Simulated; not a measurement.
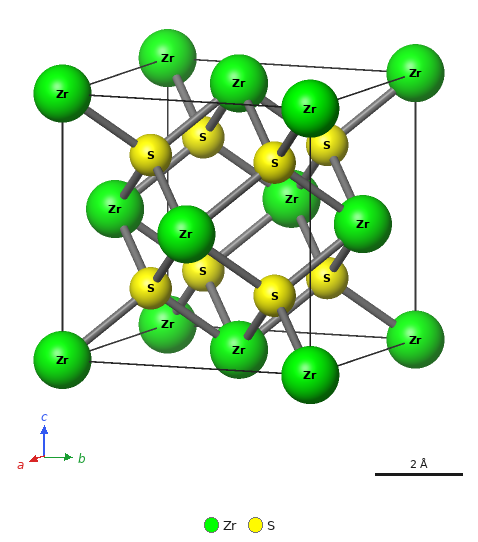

Fig. 1: The input geometry (ball-and-stick view of the cell 4 times as large as that of the calculation, set on its symmetry axes, seen slightly off an axis).

Run report: ZrS2, single-point calculation

- system: ZrS2 (Fm-3m, 3 atoms in the cell)
- method: DFT, b3pw, plane waves, PAW

The structure was built on a prototype by a generator. The geometry comes from this level: r2SCAN.

## Input file
```yaml
crystal:
  lattice:
    - [0.0, 3.1283643914, 3.1283643914]
    - [3.1283643914, 0.0, 3.1283643914]
    - [3.1283643914, 3.1283643914, 0.0]
  atoms:
    - { symbol: Zr, position: [0.0, 0.0, 0.0] }
    - { symbol: S, position: [0.25, 0.25, 0.25] }
    - { symbol: S, position: [0.75, 0.75, 0.75] }
kpoints:
  mp_grid: { grid: [6, 6, 6] }
hamiltonian:
  xc: b3pw
scf:
  occupations: { method: fermi_dirac, width: 0.02 }
  n_extra_bands: 4
output:
  forces: true
  stress: true
  eigenvalues: true
```

Run on 4 CPU threads, shared host.

Launch command:
```bash
dft run input.yaml --threads 4 --pin off --max-ram 3686MiB --backend cpu --events-out ev --progress --plain --runs-dir out
```

## Output
```
Error: YAML parse error: error: line 13 column 7: hamiltonian.xc: unknown variant `b3pw`, expected one of `lda`, `lda-pw`, `pw92`, `pbe`, `pbesol`, `rpbe`, `revpbe`, `blyp`, `pbe0`, `revpbe0`, `b3lyp`, `b3lyp5`, `hse06`, `wpbeh`, `hiss`, `lc_wpbe`, `cam_b3lyp`, `hf`, `r2scan`, `r2scanh`, `r2scan0`, `r2scan50`
  --> <input>:13:7
   |
11 |   mp_grid: { grid: [6, 6, 6] }
12 | hamiltonian:
13 |   xc: b3pw
   |       ^ hamiltonian.xc: unknown variant `b3pw`, expected one of `lda`, `lda-pw`, `pw92`, `pbe`, `pbesol`, `rpbe`, `revpbe`, `blyp`, `pbe0`, `revpbe0`, `b3lyp`, `b3lyp5`, `hse06`, `wpbeh`, `hiss`, `lc_wpbe`, `cam_b3lyp`, `hf`, `r2scan`, `r2scanh`, `r2scan0`, `r2scan50`
14 | scf:
15 |   occupations: { method: fermi_dirac, width: 0.02 }
   |
```

## Outcome

| quantity | value |
| --- | --- |
| outcome | refused by the program |
| space group (tolerance 0.01 Å) | Fm-3m (225) |

## What went wrong

Some settings of this run were drawn to be unusual or wrong. The program refused the input: “YAML parse error: error: line 13 column 7: hamiltonian.xc: unknown variant `b3pw`, expected one of `lda`, `lda-pw`, `pw92`, `pbe`, `pbesol`, `rpbe`, `revpbe`, `blyp`, `pbe0`, `revpbe0`, `b3lyp`, `b3lyp5`, `hse06`, `wpbeh`, `hiss`, `lc_wpbe`, `cam_b3lyp`, `hf`, `r2scan`, `r2scanh`, `r2scan0`, `r2scan50` --> …”

The run behind this (3 atoms in its input) lasted 0.01 s of wall time on 4 threads (processor not recorded). The program was a development build.
